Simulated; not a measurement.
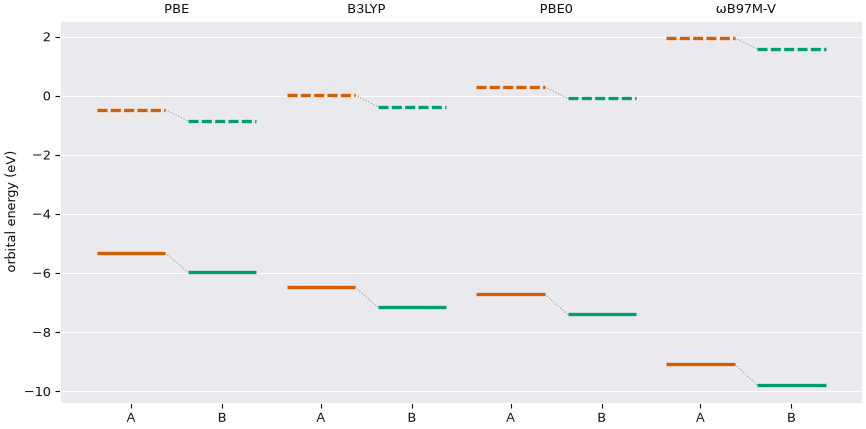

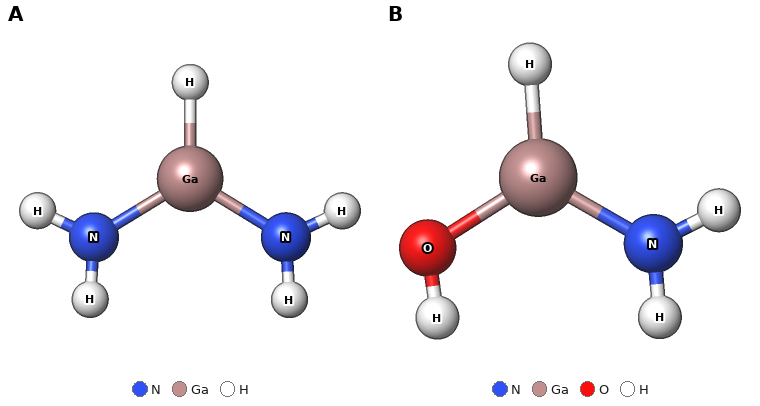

One change: A, GaN₂H₅ (SMILES [NH2][GaH][NH2]), becomes B, GaNH₄O (SMILES [NH2][GaH][OH]). NH₂ on Ga is replaced by OH. HOMO (solid) and LUMO (dashed) computed in def2-TZVPP at PBE0-D4/def2-TZVP geometries, both minima by their frequencies, gas phase. Empty levels above zero depend strongly on the basis.

What does the change do to HOMO and LUMO?

PBE: the HOMO falls by 0.64 eV, the LUMO falls by 0.39 eV, and the separation goes from 4.86 to 5.11 eV. B3LYP: the HOMO falls by 0.69 eV, the LUMO falls by 0.40 eV, and the separation goes from 6.50 to 6.78 eV. PBE0: the HOMO falls by 0.68 eV, the LUMO falls by 0.38 eV, and the separation goes from 7.01 to 7.31 eV. ωB97M-V: the HOMO falls by 0.71 eV, the LUMO falls by 0.37 eV, and the separation goes from 11.03 to 11.38 eV.

Do the functionals agree on the effect?

They agree on the direction for both levels; the HOMO shift lies between −0.71 and −0.64 eV and the LUMO shift between −0.40 and −0.37 eV, while the separations themselves differ by up to 6.3 eV between functionals.
